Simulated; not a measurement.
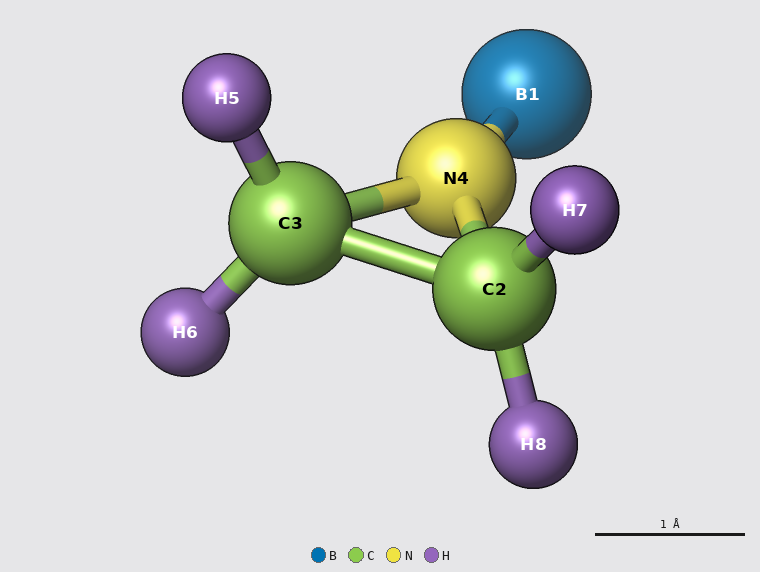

Numbered structure. The geometry was computed by an optimisation with PBE0-D4/def2-TZVP. No frequency run is at hand to confirm it as a minimum.

Question: Which bond is the longest?

Answer: C2–C3, 1.479 Å.

Question: What is the dihedral angle C3–C2–N4–B1?

Answer: 179° in size, that is anti.

The PBE0-D4/def2-TZVP run behind this (8 atoms in its input) took 12 s of wall time on 2 threads of Arm Neoverse V1. The host was shared with other jobs. The program was a development build.
